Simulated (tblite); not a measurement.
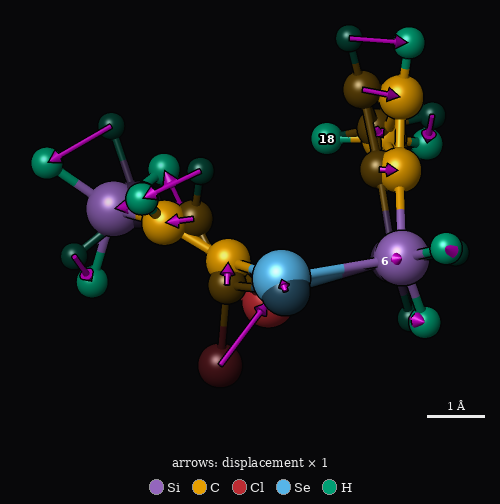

This is a relaxation of C$_{5}$H$_{9}$ClSeSi$_{2}$. The starting structure is drawn faded, the final one solid; purple arrows show the displacements, at their true length. The two geometries are superimposed by the best rigid fit.

A ball-and-stick model, seen from a free direction.

Computed with GFN2-xTB geometry optimisation, gas phase (tblite 0.8.0). 

What happened in the run?

After 189 geometry steps the energy has fallen by 29.1 kcal/mol. The Cl atom moves most after the best rigid fit: 1.51 Å. By element the largest moves are Cl 1.51 Å, H 1.36 Å, C 0.71 Å, Si 0.44 Å, Se 0.26 Å. Some distances before and after: C–C 1.450 → 1.307 Å, C–C 1.399 → 1.519 Å, Cl–Si 3.316 → 3.214 Å, C–C 1.399 → 1.487 Å. Bond angles that change, for instance: C–C–C 62.4° → 51.5°, H–C–H 123.1° → 113.7°, Se–Si–H 109.8° → 102.7°. Among other motions, torsion angles change about C–Se by about 45°, C–Si by about 30°.

Run time: the GFN2-xTB geometry optimisation behind this (18 atoms in its input) took 4 s of wall time on one thread of Arm Neoverse N1, with a peak memory of 0.18 GiB. The host was shared with other jobs.
